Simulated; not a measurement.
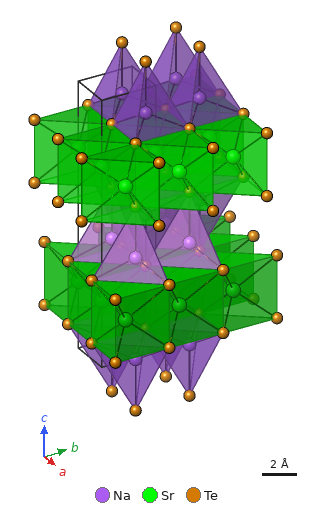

Starting structure of solid Na2SrTe2 (built on the Sc2SO2-194 type type). The picture is a polyhedral view of the cell of the calculation, repeated 2 × 2 × 1 with one cell outlined, seen slightly off an axis.

These are results of an electronic-structure code, DFT, r2SCAN+rVV10, plane waves, PAW, not measurements.

Input
```yaml
crystal:
  lattice:
    - [4.8065986298, 0.0, 0.0]
    - [-2.4032993149, 4.1626365192, 0.0]
    - [0.0, 0.0, 16.700122344]
  atoms:
    - { symbol: Na, position: [0.3333333333, 0.6666666667, 0.5595990372] }
    - { symbol: Na, position: [0.6666666667, 0.3333333333, 0.0595990372] }
    - { symbol: Na, position: [0.6666666667, 0.3333333333, 0.4404009628] }
    - { symbol: Na, position: [0.3333333333, 0.6666666667, 0.9404009628] }
    - { symbol: Sr, position: [0.0, 0.0, 0.25] }
    - { symbol: Sr, position: [0.0, 0.0, 0.75] }
    - { symbol: Te, position: [0.6666666667, 0.3333333333, 0.6321403417] }
    - { symbol: Te, position: [0.3333333333, 0.6666666667, 0.1321403417] }
    - { symbol: Te, position: [0.3333333333, 0.6666666667, 0.3678596583] }
    - { symbol: Te, position: [0.6666666667, 0.3333333333, 0.8678596583] }
kpoints:
  mp_grid: { grid: [6, 6, 2] }
hamiltonian:
  xc: r2scan
  dispersion: rvv10
scf:
  occupations: { method: fermi_dirac, width: 0.03 }
relax:
  f_tol: 0.01
  cell: {}
  max_steps: 120
```

Command:
```bash
dft run input.yaml --threads 4 --pin off --max-ram 4608MiB --backend cpu --events-out ev --progress --plain --runs-dir out
```

> Where does the relaxation end?

The energy falls by 12.9 meV per cell of the calculation in 3 accepted moves (4 points after the start). Largest force component: 0.16 eV/Å at the start, 0.0022 eV/Å at the end. The pressure goes from 0.35 to 0.02 GPa. At 1 point the geometry stayed and the basis and grid were re-selected for the new cell (energy shift of 0.3 meV per cell of the calculation at most each time). The largest moves relative to the cell, 0.027 Å, are those of Te7, Te8, Te9 and Te10. Te7 goes along −c. By element the largest moves are Te 0.027 Å, Na 0.002 Å. Sr stays in place. The volume changes by +1.0 %, with a = b 4.807 → 4.821 Å (+0.3 %), c 16.700 → 16.771 Å (+0.4 %). Among the contacts that change: Sr5–Te8 3.402 → 3.430 Å, Na1–Te9 3.202 → 3.187 Å. The space group stays P6_3/mmc (No. 194). The run took 70 s on 4 threads of Arm Neoverse V1, with other jobs on the host, peak memory 2 GiB.

Final geometry:

```
Na Sr Te
1.0
     4.82105    0.00000    0.00000
    -2.41053    4.17516    0.00000
     0.00000    0.00000   16.77101
Na Sr Te
4 2 4
Direct
  0.33333 0.66667 0.55949
  0.66667 0.33333 0.05949
  0.66667 0.33333 0.44051
  0.33333 0.66667 0.94051
  0.00000 0.00000 0.25000
  0.00000 0.00000 0.75000
  0.66667 0.33333 0.63052
  0.33333 0.66667 0.13052
  0.33333 0.66667 0.36948
  0.66667 0.33333 0.86948
```
